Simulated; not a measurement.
**Nudged elastic band, with input and output: ZrNH₄Cl₃ (part 2 of 2)**

The same run, continued: ZrNH₄Cl₃; RHF/def2-SVP. It belongs to a series of runs on one base structure; here: band between the two ends.

Geometry of the input (Å):
```
Zr -0.2778  0.3834  0.0353
N  -0.2418  0.3364  2.0297
H  -0.8635  0.8440  2.6382
H  0.3922  -0.2080  2.5922
Cl 1.9707  0.3781  -0.7313
Cl -1.4904  2.3303  -0.5656
Cl -1.3792  -1.5589  -0.7887
H  2.2284  -2.5627  1.5834
H  1.6429  -2.9479  1.8421
```

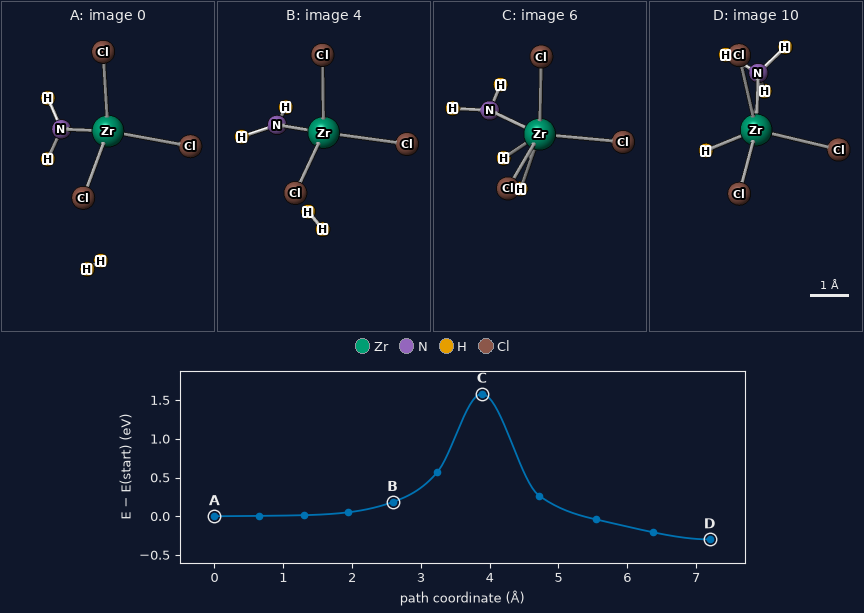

**Figure 1.** Images of the last band (counted from 0; ball-and-stick, seen at a tilt) above the energy along the path; the line is a cubic interpolation that uses the forces. The highest image is number 6, 1.581 eV above the start and 1.880 eV above the end (the climbing image); the end lies 0.299 eV below the start. The path is 7.20 Å long. The band converged in 23 iterations.

```
Total energy: -40314.67368812 eV, -1481.5369317713 hartree
Atom 0 at     0.176228    -0.212766     0.083882 Å, force     0.002903     0.001905     0.016564 eV/Å
Atom 1 at     0.084145    -0.165357     2.250280 Å, force     0.027645     0.026062    -0.015004 eV/Å
Atom 2 at    -0.798031    -0.249081     2.731785 Å, force     0.004007    -0.023626    -0.001510 eV/Å
Atom 3 at     0.712515     0.385981     2.813603 Å, force    -0.003496     0.010103    -0.000978 eV/Å
Atom 4 at     2.260921     0.227516    -0.955181 Å, force    -0.001408     0.002408     0.004740 eV/Å
Atom 5 at    -0.979745     1.853925    -0.284195 Å, force    -0.001278     0.000451    -0.000947 eV/Å
Atom 6 at    -1.312702    -1.788619    -0.865178 Å, force    -0.001354    -0.004771    -0.004957 eV/Å
Atom 7 at     1.123718    -1.790935     1.047662 Å, force    -0.004368    -0.005364    -0.002436 eV/Å
Atom 8 at     0.714548    -1.265963     1.812540 Å, force    -0.022652    -0.007168     0.004527 eV/Å
Dipole moment:     0.043192    -0.099446     0.915474 e Å
this run last wrote the band of iteration 23 to [file]; this run last wrote the band within `neb.f_tol` of iteration 22 to [file]
```

The last band as extended XYZ (Å, eV, eV/Å):
```
9
Properties=species:S:1:pos:R:3:forces:R:3 image=0 energy=-40316.25490
Zr   -0.2778    0.3834    0.0353   -0.0051   0.0019   0.0023
N    -0.2418    0.3364    2.0297    0.0042  -0.0037   0.0025
H    -0.8635    0.8440    2.6382    0.0000   0.0040   0.0000
H     0.3922   -0.2080    2.5922   -0.0045  -0.0004  -0.0025
Cl    1.9707    0.3781   -0.7313    0.0000  -0.0004  -0.0013
Cl   -1.4904    2.3303   -0.5656    0.0034  -0.0024   0.0008
Cl   -1.3792   -1.5589   -0.7887    0.0014  -0.0006  -0.0012
H     2.2284   -2.5627    1.5834    0.0000   0.0016  -0.0001
H     1.6429   -2.9479    1.8421    0.0007   0.0001  -0.0004
9
Properties=species:S:1:pos:R:3:forces:R:3 image=1 energy=-40316.25029
Zr   -0.2572    0.3826    0.0577   -0.0008   0.0006  -0.0002
N    -0.2336    0.3672    2.0530   -0.0003   0.0014  -0.0010
H    -1.0286    0.5063    2.6558   -0.0001   0.0051   0.0002
H     0.5824    0.2086    2.6220   -0.0017  -0.0044   0.0000
Cl    2.0090    0.3684   -0.6414   -0.0007  -0.0004  -0.0001
Cl   -1.4415    2.3159   -0.6511   -0.0010   0.0007   0.0004
Cl   -1.4324   -1.5302   -0.7301   -0.0004   0.0006  -0.0008
H     2.1860   -2.6848    1.4431    0.0030   0.0002   0.0018
H     1.5976   -2.9394    1.8262    0.0020  -0.0038  -0.0002
9
Properties=species:S:1:pos:R:3:forces:R:3 image=2 energy=-40316.24142
Zr   -0.2078    0.3444    0.0756   -0.0046   0.0047   0.0107
N    -0.1830    0.3104    2.0719    0.0023  -0.0063  -0.0245
H    -0.9693    0.1137    2.6698   -0.0014   0.0092   0.0054
H     0.6257    0.4903    2.6450   -0.0046   0.0026   0.0045
Cl    2.0545    0.3958   -0.6350   -0.0016   0.0026  -0.0011
Cl   -1.3628    2.2901   -0.6561   -0.0042   0.0055  -0.0023
Cl   -1.4148   -1.5564   -0.6825   -0.0028   0.0050  -0.0019
H     1.9726   -2.7249    1.3002    0.0096  -0.0079   0.0064
H     1.4666   -2.6687    1.8462    0.0073  -0.0155   0.0028
9
Properties=species:S:1:pos:R:3:forces:R:3 image=3 energy=-40316.20417
Zr   -0.1266    0.2496    0.1176   -0.0154   0.0226   0.0067
N    -0.1244    0.2318    2.1171   -0.0098   0.0129  -0.0581
H    -0.9065   -0.0264    2.6972    0.0020   0.0135   0.0137
H     0.6483    0.4927    2.7081   -0.0060   0.0064   0.0043
Cl    2.1255    0.3494   -0.6257   -0.0091   0.0151   0.0114
Cl   -1.2836    2.1885   -0.6202   -0.0186   0.0246  -0.0122
Cl   -1.3359   -1.6469   -0.6492   -0.0070   0.0157   0.0030
H     1.6674   -2.5560    1.1446    0.0375  -0.0543   0.0106
H     1.3174   -2.2880    1.7457    0.0264  -0.0565   0.0205
9
Properties=species:S:1:pos:R:3:forces:R:3 image=4 energy=-40316.07202
Zr   -0.0301    0.1074    0.1658   -0.0510   0.0819  -0.0136
N    -0.0783    0.1546    2.1705   -0.0450   0.0507  -0.0366
H    -0.8769   -0.1025    2.7289   -0.0098   0.0457   0.0027
H     0.6620    0.4513    2.7855   -0.0037   0.0217  -0.0058
Cl    2.1842    0.2618   -0.6932   -0.0172   0.0260   0.0727
Cl   -1.1680    2.0593   -0.5437   -0.0514   0.0658  -0.0658
Cl   -1.2963   -1.7265   -0.6725   -0.0091   0.0292   0.0528
H     1.4438   -2.2644    1.0461    0.0937  -0.1503  -0.0070
H     1.1412   -1.9463    1.6478    0.0935  -0.1708   0.0006
9
Properties=species:S:1:pos:R:3:forces:R:3 image=5 energy=-40315.68628
Zr    0.0736   -0.0606    0.1780   -0.1805   0.2744   0.1777
N    -0.0283    0.0604    2.2033   -0.1901   0.3605  -0.1182
H    -0.8446   -0.1728    2.7443   -0.0618   0.1137   0.0405
H     0.6823    0.4184    2.8204   -0.0338   0.0270   0.0360
Cl    2.2192    0.1939   -0.8476   -0.0664  -0.0344   0.2008
Cl   -1.0516    1.9242   -0.4266   -0.1116   0.1517  -0.2059
Cl   -1.2767   -1.7907   -0.7613    0.0486   0.0421   0.1474
H     1.2574   -1.9743    1.0697    0.2004  -0.3334   0.0102
H     0.9503   -1.6040    1.6548    0.3951  -0.6016  -0.2885
9
Properties=species:S:1:pos:R:3:forces:R:3 image=6 energy=-40314.67369
Zr    0.1762   -0.2128    0.0839    0.0029   0.0019   0.0166
N     0.0841   -0.1654    2.2503    0.0276   0.0261  -0.0150
H    -0.7980   -0.2491    2.7318    0.0040  -0.0236  -0.0015
H     0.7125    0.3860    2.8136   -0.0035   0.0101  -0.0010
Cl    2.2609    0.2275   -0.9552   -0.0014   0.0024   0.0047
Cl   -0.9797    1.8539   -0.2842   -0.0013   0.0005  -0.0009
Cl   -1.3127   -1.7886   -0.8652   -0.0014  -0.0048  -0.0050
H     1.1237   -1.7909    1.0477   -0.0044  -0.0054  -0.0024
H     0.7145   -1.2660    1.8125   -0.0227  -0.0072   0.0045
9
Properties=species:S:1:pos:R:3:forces:R:3 image=7 energy=-40315.98739
Zr    0.2770   -0.3316   -0.0734    0.1072  -0.1288  -0.1553
N     0.0985   -0.2634    2.2738   -0.0027  -0.0921   0.0243
H    -0.8214   -0.2456    2.6882   -0.0176   0.0512  -0.0440
H     0.6650    0.4143    2.7623   -0.0261   0.0627  -0.0594
Cl    2.2839    0.3073   -1.1529    0.0321   0.0447  -0.1915
Cl   -0.9142    1.8068    0.0024    0.0642  -0.0681   0.2425
Cl   -1.3327   -1.7914   -1.0127   -0.0140  -0.0277  -0.1248
H     1.2052   -1.7290    0.7562    0.0370   0.0272  -0.2664
H     0.5204   -1.1728    2.3913   -0.1801   0.1309   0.5746
9
Properties=species:S:1:pos:R:3:forces:R:3 image=8 energy=-40316.29552
Zr    0.3624   -0.3386   -0.0896    0.0232  -0.0044  -0.0091
N     0.0012   -0.3781    2.2846   -0.0394  -0.0351   0.0009
H    -0.9439   -0.1903    2.5835   -0.0321   0.0299  -0.0350
H     0.5765    0.3321    2.7158   -0.0165  -0.0206  -0.0112
Cl    2.1095    0.3415   -1.5468   -0.0427  -0.0089  -0.1091
Cl   -0.7026    1.8266    0.3016    0.0662   0.0056   0.0721
Cl   -1.2494   -1.8258   -0.9911    0.0163  -0.0112   0.0115
H     1.5347   -1.5092    0.7120    0.0827   0.0561   0.0026
H     0.2933   -1.2635    2.6651   -0.0579  -0.0114   0.0774
9
Properties=species:S:1:pos:R:3:forces:R:3 image=9 energy=-40316.46142
Zr    0.4452   -0.2541   -0.0749    0.0179   0.0190  -0.0022
N    -0.1056   -0.4875    2.2686   -0.0302  -0.0084  -0.0076
H    -1.0650   -0.2794    2.5012   -0.0261  -0.0141  -0.0233
H     0.4601    0.1769    2.7768   -0.0202  -0.0347   0.0140
Cl    1.9083    0.2714   -1.8746   -0.0436  -0.0303  -0.0770
Cl   -0.4333    1.9484    0.4194    0.0681   0.0265   0.0204
Cl   -1.1696   -1.8555   -0.7782    0.0131  -0.0102   0.0529
H     1.8230   -1.1258    0.7627    0.0594   0.0822   0.0218
H     0.1185   -1.3996    2.6342   -0.0384  -0.0299   0.0010
9
Properties=species:S:1:pos:R:3:forces:R:3 image=10 energy=-40316.55417
Zr    0.5283   -0.1404   -0.0427    0.0058   0.0014  -0.0135
N    -0.1801   -0.5797    2.2388    0.0133   0.0079  -0.0214
H    -1.1588   -0.3806    2.3823   -0.0061  -0.0023   0.0122
H     0.3383   -0.0185    2.8971   -0.0061  -0.0001   0.0055
Cl    1.6862    0.1321   -2.1035    0.0024  -0.0037   0.0005
Cl   -0.1401    2.0999    0.5001   -0.0034  -0.0067   0.0105
Cl   -1.0899   -1.8398   -0.5474   -0.0007   0.0012   0.0046
H     2.0300   -0.7328    0.8214    0.0002   0.0007  -0.0005
H    -0.0323   -1.5455    2.4890   -0.0054   0.0016   0.0021
```

Results in brief:

- outcome: converged
- highest image above the start: 1.581 eV
- highest image above the end: 1.881 eV
- wall time: 5.3 min (CPU time 9.8 min)
- peak memory: 0.31 GiB

Remarks:

Whether the highest image is a saddle point, and of what order, was not checked.

Hardware used: 2 threads of AMD EPYC 9R14 (Zen 4). The host was shared with other jobs. The program was a development build.
